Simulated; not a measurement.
# BeSe (model cell, started as CsCl type): a soft mode frozen in, part 3 of 3

Wanted: the energy along a soft mode of BeSe (model cell, started as CsCl type) and the structure at the end.

DFT PBEsol, scalar-relativistic, plane waves, PAW; PAW set soft_1.

So far. Step 4 (The mode frozen in, largest atomic shift 0.6 Å): The run ends at a pressure of 2.59 GPa, with forces up to 0.67 eV/Å. Step 5 (Energy along the mode, all amplitudes (two of the runs …): The lowest of the steps tried is the last one, at 0.6 Å, 517 meV/atom below the parent; the bottom of the well need not coincide with a step.

The structure was built from a prototype and need not be the compound's stable phase.

**7. The new phase in its own primitive cell**

The relaxed structure is symmetrised, reduced to its primitive cell and relaxed tightly, as its phonons need.

input.yaml reads:

```yaml
crystal:
  lattice:
    - [3.6000714492, 0.0, 0.0]
    - [0.0, 3.6000714492, 0.0]
    - [0.0, 0.0, 5.9077612935]
  atoms:
    - { symbol: Be, position: [0.5, 0.5, 0.0] }
    - { symbol: Be, position: [0.0, 0.0, 0.0] }
    - { symbol: Se, position: [0.0, 0.5, 0.7717355342] }
    - { symbol: Se, position: [0.5, 0.0, 0.2282644658] }
kpoints:
  mp_grid: { grid: [6, 6, 4] }
hamiltonian:
  xc: pbesol
  pseudopotentials: { kind: paw, paw: { folder: soft_1 }, xc_functional: pbe }
scf:
  occupations: { method: fixed }
output:
  forces: true
  stress: true
  eigenvalues: true
relax:
  adjacent_minimum: "off"
  f_tol: 0.001
  max_steps: 60
  cell: { stress_tol: 0.01 }
```

On the command line:

```sh
$ dft run input.yaml --threads 4 --pin off --max-ram 10240MiB --backend cpu --events-out ev --progress --plain --runs-dir out
```

Numbers of over 12 decimals in the logs are rounded to 6 here.

The program printed:

```text
[...]
Crystal: 4 atoms, lattice volume = 76.568 Å³
Basis set: ecut = 420 eV, 1491 PW (Γ), exchange–correlation on 50×50×80 points (8 copies of the dense FFT grid, shifted against one another)
Bands: 22, of which v1, the nominal top of the filled ones, is band 18 counted from 1 (17 counted from 0)
Symmetry: 16 space group operations
[...]
k-points: 30 of 144
[...]
--- Relaxed structure (3 steps of the walk, 3 accepted, 1 SCFs on fresh bases) ---
[...]
cell:  # Å, volume = 76.6613 Å³
    - [3.601771, 0, 0.0]
    - [0, 3.601771, 0.0]
    - [0.0, 0.0, 5.909409]
  atoms:
    - { symbol: Be, position: [0.500000, 0.500000, 0] }
    - { symbol: Be, position: [0, 0, 0] }
    - { symbol: Se, position: [0, 0.500000, 0.771981] }
    - { symbol: Se, position: [0.500000, 0, 0.228019] }
[key lines of the parts left out:]
SCF converged after 6 iterations
Free energy (F): -11031.868565 eV
Fermi energy:    5.130199 eV
P = ⅓ Tr σ = 0.0047 GPa (0.047 kbar)
```

Wall time 3.5 s (4 threads of Intel Xeon Platinum 8488C (Sapphire Rapids), shared host); peak memory 0.46 GiB; 12 s of CPU time.

Little changed from the start: no atom moved by 0.005 Å and no cell edge by 0.1 %.

A gap read on the k-mesh alone can miss the band edges.

This step gave:

```
pressure           : 0.004748 GPa
gap on the k-mesh  : 2.676 eV
volume per atom    : 19.17 Å³
direct gap on mesh : 2.676 eV
```

The largest force component left is 0.68 meV/Å and the pressure is 0.005 GPa, within the tolerances set. The cell now holds 19.17 Å³/atom.

**8. Modes of the new phase, k-mesh 6×6×4, occupations fixed**

A relaxed structure may still be a saddle point, so its zone-centre modes are computed. The response to a homogeneous field gives the Born charges and the dielectric tensor, and its change with displacement the Raman tensors.

input.yaml, the sections that differ from step 7:

```yaml
crystal:
  lattice:
    - [3.601770941, 0.0, 0.0]
    - [0.0, 3.601770941, 0.0]
    - [0.0, 0.0, 5.9094089264]
  atoms:
    - { symbol: Be, position: [0.5, 0.5, 0.0] }
    - { symbol: Be, position: [0.0, 0.0, 0.0] }
    - { symbol: Se, position: [0.0, 0.5, 0.7719812866] }
    - { symbol: Se, position: [0.5, 0.0, 0.2280187134] }
output:
  eigenvalues: true
phonons:
  method: dfpt
  dielectric: true
  rigid_motions: translations
  raman: true
# kpoints, hamiltonian, scf: as in step 7
# relax: removed
```

The program printed:

```text
[...]
Crystal: 4 atoms, lattice volume = 76.661 Å³
Basis set: ecut = 420 eV, 1499 PW (Γ), exchange–correlation on 60×60×80 points (8 copies of the dense FFT grid, shifted against one another)
Bands: 22, of which v1, the nominal top of the filled ones, is band 18 counted from 1 (17 counted from 0)
Symmetry: 16 space group operations
k-points: 56 of 144 (irreducible under 2 space group operations, time reversal used)
[...]
SCF iter   1: F=—  HF=-11032.532038 eV  |F-HF|=—  |Δ(HF+E_count)|=         —  Δρ=3.39e-2  dr2=2.36e0  ethr=3.10e-3  ⟨swp⟩=4.7  Hψ=5134  notcnv=0  defer=69
[...]
SCF iter   9: F=-11031.868565 eV  HF=-11031.868565 eV  |F-HF|=9.09e-12  |Δ(HF+E_count)|=  8.00e-11  Δρ=1.33e-7  dr2=8.97e-12  ethr=1.00e-12  ⟨swp⟩=8.5  Hψ=7237  notcnv=0
SCF 1 converged in 9 iterations: F = -11031.868565 eV  dr2 = 8.97e-12
[...]
DFPT response loops at Γ: preconditioner auto → Resta (q_TF=auto, 2.405 Å⁻¹)  ε∞=4.7 (no band partly filled); β = 1.00, the filter's whole step (`scf.mixing.beta` (0.50) is not read by the response loops at its default; to damp them type it under 1.00, their step now; it binds the ground state too); Broyden in place of MSR1
── the response to a field inside a basis, on 12×12×8 k-points: an SCF that follows is theirs, and a resumed run solves both again ──
Bands: 19, of which v1, the nominal top of the filled ones, is band 18 counted from 1 (17 counted from 0)
k-points: 84
[...]
Eigensolver: Dense (84 Hₖ)
SCF iter   1: F=—  HF=-11031.869175 eV  |F-HF|=—  |Δ(HF+E_count)|=         —  Δρ=1.46e-4  dr2=9.50e-6  ethr=1.00e-1
[...]
SCF iter   6: F=-11031.869175 eV  HF=-11031.869175 eV  |F-HF|=1.09e-11  |Δ(HF+E_count)|=  3.00e-10  Δρ=1.80e-7  dr2=8.50e-12  ethr=1.18e-12
SCF 1 converged in 6 iterations: F = -11031.869175 eV  dr2 = 8.50e-12
[...]
WARN: field response: ε∞ stands inside a basis, on 12×12×8 points; the force constants stand on the 6×6×4 k-mesh, whose period is 10.76 times the interband length at k = (0.0000, 0.0000, 0.0000), direct gap 2.676 eV, under 14: take them and everything formed from them as unconverged, and compare with a denser kpoints.mp_grid
SCF converged after 9 iterations
Free energy (F): -11031.868565 eV
[...]
Internal energy: -11031.868565 eV  (E = F + TS)
E sigma→0 (E₀):  -11031.868565 eV
Fermi energy:    5.130199 eV
[...]
--- Band table (eV; the first three rows and the last of 56) ---
  k-point 0: bands = [... 14 lower, 2.3142, 4.7686, 5.1302, 5.1302, 7.8064, 9.0849, 9.2848, 9.8366]
  k-point 1: bands = [... 14 lower, 2.3511, 4.0177, 5.0187, 5.0187, 7.9311, 9.1515, 9.7378, 10.1471]
  k-point 2: bands = [... 14 lower, 2.3903, 3.1472, 4.9087, 4.9087, 8.0844, 9.2497, 9.6081, 10.9706]
  k-point 55: bands = [... 14 lower, 1.8129, 1.8129, 2.1619, 2.1619, 9.6328, 9.6328, 11.6615, 11.6615]
--- Phonons (Γ-DFPT): 4 representative perturbations + reference, on 56 of 144 k-points (Σ response iterations 13) ---
  k mesh reduced under 2 symmetry operations, with k and −k counted as one. Each operation leaves every solved perturbation unchanged. A smaller set is not considered because the run solves the response to a homogeneous field
  ASR residual: 1.991e-5 → 0.000e0 eV/Å²; symmetrization residual: 1.002e-6 eV/Å²
  ASR residual per site (eV/Å²): 1.99e-5 1.99e-5 1.98e-5 1.98e-5
  Γ frequencies (cm⁻¹): 0.00 0.00 0.00 130.17 130.17 210.97 392.08 392.08 435.61 484.05 484.05 616.08
  ε∞ (high-frequency dielectric tensor):
        5.604532     0.000000     0.000000
        0.000000     5.604532     0.000000
        0.000000     0.000000     4.044395
  ε⁰ (static dielectric tensor: ions relaxed, cell fixed):
        8.665554    -0.000000    -0.000000
       -0.000000     8.665554    -0.000000
       -0.000000    -0.000000     4.137077
  ε⁰ − ε∞ (ionic part):
        3.061022    -0.000000    -0.000000
       -0.000000     3.061022    -0.000000
       -0.000000    -0.000000     0.092681
  softest optical mode at Γ: 130.17 cm⁻¹; the repairs (sum rule, projections) moved no ω² at Γ by more than (0.98 cm⁻¹)²
  Born effective charges Z* (e; rows j = field, columns β = displacement):
    site 0:
         1.72195   -0.00000   -0.00000
        -0.00000    1.72195    0.00000
         0.00000   -0.00000    0.47081
    site 1:
         1.72195   -0.00000    0.00000
        -0.00000    1.72195    0.00000
        -0.00000    0.00000    0.47081
    site 2:
        -1.72195    0.00000   -0.00000
         0.00000   -1.72195    0.00000
         0.00000    0.00000   -0.47081
    site 3:
        -1.72195    0.00000    0.00000
         0.00000   -1.72195   -0.00000
         0.00000    0.00000   -0.47081
  Z* charge neutrality: 3.038e-3 e pre-enforcement
  solved inside a basis spanned on kpoints, on 12×12×8 k-points transformed towards the longest dipole: ε∞ is read to err by 1.6e-2, Z* by 1.8e-2 e (field_mesh: kpoints solves on kpoints); Z* is corrected for what the basis lacks
  Raman tensors (in the event stream and the table raman_tensors.tsv): an entry may err by 1.4e0 Å², one of the second-order susceptibility by 1.1e-19 pm/V (basis, points and sum rule); their sum over the sites missed zero by 1.776e-15 Å² ahead of its enforcement
  optical modes at Γ without the LO–TO term, one row a degenerate level:
      ω (cm⁻¹)  modes    IR ((D/Å)²/amu)  static Raman (Å⁴/amu)  depolarisation
        130.17      2             0.0000                15.7629           0.750
        210.97      1             0.0000               113.0639           0.047
        392.08      2            33.8270                 0.0000               —
        435.61      1             0.0000                36.9779           0.750
        484.05      2             0.0000                 4.6388           0.750
        616.08      1             1.2644                 0.0000               —
  optical modes at Γ + LO–TO along q̂ = [1.0000, 0.0000, 0.0000]:
      ω (cm⁻¹)  modes    IR ((D/Å)²/amu)  static Raman (Å⁴/amu)  depolarisation
        130.17      2             0.0000                15.7629           0.750
        210.97      1             0.0000               113.0639           0.047
        392.08      1            16.9135                 0.0000               —
        435.61      1             0.0000                36.9779           0.750
        484.05      2             0.0000                 4.6388           0.750
        487.53      1            16.9135                 0.0000               —
        616.08      1             1.2644                 0.0000               —
  optical modes at Γ + LO–TO along q̂ = [0.0000, 1.0000, 0.0000]:
      ω (cm⁻¹)  modes    IR ((D/Å)²/amu)  static Raman (Å⁴/amu)  depolarisation
        130.17      2             0.0000                15.7629           0.750
        210.97      1             0.0000               113.0639           0.047
        392.08      1            16.9135                 0.0000               —
        435.61      1             0.0000                36.9779           0.750
        484.05      2             0.0000                 4.6388           0.750
        487.53      1            16.9135                 0.0000               —
        616.08      1             1.2644                 0.0000               —
  optical modes at Γ + LO–TO along q̂ = [0.0000, 0.0000, 1.0000]:
      ω (cm⁻¹)  modes    IR ((D/Å)²/amu)  static Raman (Å⁴/amu)  depolarisation
        130.17      2             0.0000                15.7629           0.750
        210.97      1             0.0000               113.0639           0.047
        392.08      2            33.8270                 0.0000               —
        435.61      1             0.0000                36.9779           0.750
        484.05      2             0.0000                 4.6388           0.750
        623.10      1             1.2644                 0.0000               —
```

Wall time 3.1 min (4 threads); peak memory 1.7 GiB.

This step gave:

| Item | Value |
| --- | --- |
| sum-rule residual before enforcement | 1.99e-5 eV/Å² |
| miss of the charge sum rule | 0.003038 e |
| estimated error of the dielectric tensor | 0.01631 |
| estimated error of the Born charges | 0.01761 e |
| point group | 4/mmm |
| highest optical mode at the zone centre (no LO-TO term) | 616.1 cm⁻¹ |
| lowest optical zone-centre mode | 130.2 cm⁻¹ |
| mean high-frequency dielectric constant | 5.084 |
| largest Born charge (third of the trace) | 1.305 e |
| mean static dielectric constant | 7.156 |
| top of the zone-centre spectrum with the field | 623.1 cm⁻¹ |

Patterns of degenerate modes are one choice out of their space. Modes at Γ, with each element's share of the kinetic energy:

| mode | frequency (cm⁻¹) | symmetry | Be % | Se % |
| --- | --- | --- | --- | --- |
| 1 | 0.0 | acoustic | 10 | 90 |
| 2 | 0.0 | acoustic | 10 | 90 |
| 3 | 0.0 | acoustic | 10 | 90 |
| 4 | 130.2 | Eg | 3 | 97 |
| 5 | 130.2 | Eg | 3 | 97 |
| 6 | 211.0 | A1g | 0 | 100 |
| 7 | 392.1 | Eu | 90 | 10 |
| 8 | 392.1 | Eu | 90 | 10 |
| 9 | 435.6 | B1g | 100 | 0 |
| 10 | 484.1 | Eg | 97 | 3 |
| 11 | 484.1 | Eg | 97 | 3 |
| 12 | 616.1 | A2u | 90 | 10 |

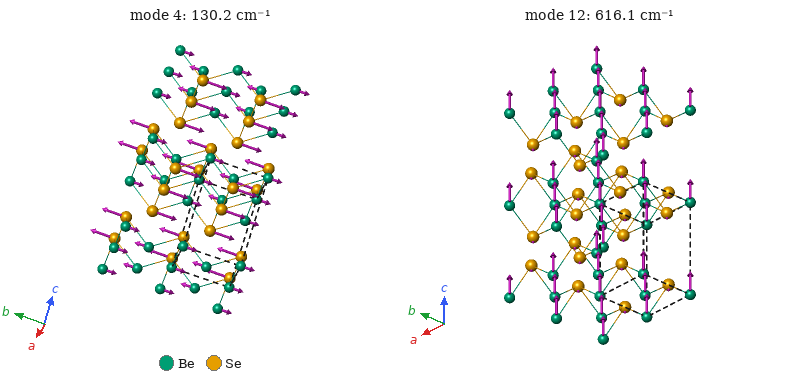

Displacement patterns of modes 4 and 12 at Γ; arrows are exaggerated. 2×2×2 cells are drawn. Some periodic images of atoms are drawn too.

Optical modes at the zone centre, without and with the macroscopic field of the longitudinal modes; each column is sorted by frequency, so a row need not hold one and the same mode. Modes with and without the field, by row:

| rank among optical modes | no field (cm⁻¹) | q along (1, 0, 0) (cm⁻¹) | q along (0, 0, 1) (cm⁻¹) |
| --- | --- | --- | --- |
| 1 | 130.2 | 130.2 | 130.2 |
| 2 | 130.2 | 130.2 | 130.2 |
| 3 | 211 | 211 | 211 |
| 4 | 392.1 | 392.1 | 392.1 |
| 5 | 392.1 | 435.6 | 392.1 |
| 6 | 435.6 | 484.1 | 435.6 |
| 7 | 484.1 | 484.1 | 484.1 |
| 8 | 484.1 | 487.5 | 484.1 |
| 9 | 616.1 | 616.1 | 623.1 |

Born charge (rows field, columns displacement) (e), principal values of the symmetric part by kind of site:

```
atom  atoms with these values    low  middle   high   mean
 Be1                        2   0.47    1.72   1.72   1.30
 Se3                        2  -1.72   -1.72  -0.47  -1.30
```

In full for Se3:

```
-1.72  0.00  0.00
 0.00 -1.72  0.00
 0.00  0.00 -0.47
```

High-frequency dielectric tensor:

```
5.60 0.00 0.00
0.00 5.60 0.00
0.00 0.00 4.04
```

Static dielectric tensor (ions relaxed, fixed cell):

```
8.67 0.00 0.00
0.00 8.67 0.00
0.00 0.00 4.14
```

Transverse modes. Lines of the infrared spectrum (strongest = 100):

```
position (cm⁻¹)  label  relative intensity
            130     Eg                 0.0
            211    A1g                 0.0
            392     Eu                 100
            436    B1g                 0.0
            484     Eg                 0.0
            616    A2u                 3.7
```

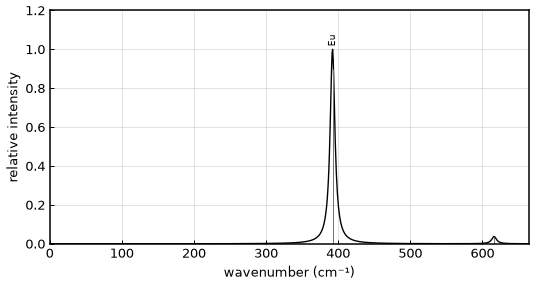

The infrared spectrum, broadened with Lorentzians of width 8 cm⁻¹; bars mark the lines.

Activity x (w_L - w)^4 (n + 1)/w, 532 nm, 300 K; modes without the macroscopic field alone. Lines of the Raman spectrum (strongest = 100):

```csv
position (cm⁻¹),label,relative intensity
130,Eg,32
211,A1g,100
392,Eu,0.0
436,B1g,11
484,Eg,1.2
616,A2u,0.0
```

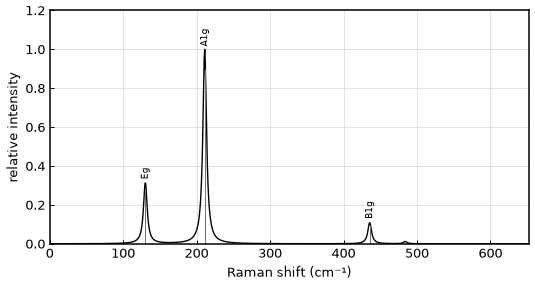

The Raman spectrum, broadened with Lorentzians of width 6 cm⁻¹; bars mark the lines.

Before it was imposed, the acoustic sum rule was missed by 2.0e-5 eV/Å² and the charge sum rule by 0.0030 e. Small misses are needed for a sound result but don't prove that mesh and cutoff are converged. The lowest optical mode is real, 130 cm⁻¹.

The log warns of the k mesh: “the force constants stand on the 6×6×4 k-mesh, whose period is 10.76 times the interband length at k = (0.0000, 0.0000, 0.0000), direct gap 2.676 eV, under 14: take them and everything formed from them as unconverged”.

**9. Summary of results**

```yaml
unstable_mode_of_the_parent: q = (0, -0.5, -0.5), 295i cm⁻¹
depth_at_the_lowest_point_sampled: 517 meV/atom
largest_atomic_shift_at_that_point: 0.6 Å
space_group_reached_within_0p01_a: P4/nmm
energy_gained_over_the_parent_first_relaxation_on_the_mesh_of_the_frozen_mode: 1144 meV/atom
volume_per_atom_phase_reached: 19.2 Å³
gap_on_the_k_mesh_phase_reached: 2.68 eV
lowest_optical_zone_centre_mode_phase_reached: 130 cm⁻¹
highest_optical_mode_at_the_zone_centre_no_lo_to_term_phase_reached: 616 cm⁻¹
```

**Reading.** Along this mode the structure falls into P4/nmm, 1144 meV/atom below the parent. At the parent's cell the well is 517.1 meV/atom deep on the steps tried, with its lowest point at a shift of 0.6 Å. That is the last step tried, so the steps alone don't bracket the bottom of the well. Relaxing atoms and cell changes the gain by +626.50 meV/atom against the lowest step (energies at zero smearing). The new phase has no imaginary mode at the zone centre of its cell; other wavevectors were not checked. Of the 2 patterns followed to their end from this parent, this one reaches the lowest energy. Each path keeps the symmetry of its pattern, so a lower phase may lie along a pattern not tried. With the field response the log warns that the k mesh is coarse for the force constants too, so the frequencies may not be converged. With no gap, or one that is small against the smearing, the frequencies hang on the k mesh and the smearing, most of all near Kohn anomalies. The PAW files were made for PBE and serve the other functionals too. The starting cell was built on a prototype and not taken from a measurement, so the phase need not exist.

[Logs are printed without paths, hosts, clocks, repeated set-up lines and the standing remarks that a program may print on its own settings, such as how far it seeks lower states.]

[Hosts, paths, dates, database ids (printed as entryN), source tags and the programs' standing remarks are cut or masked in the printed files.]
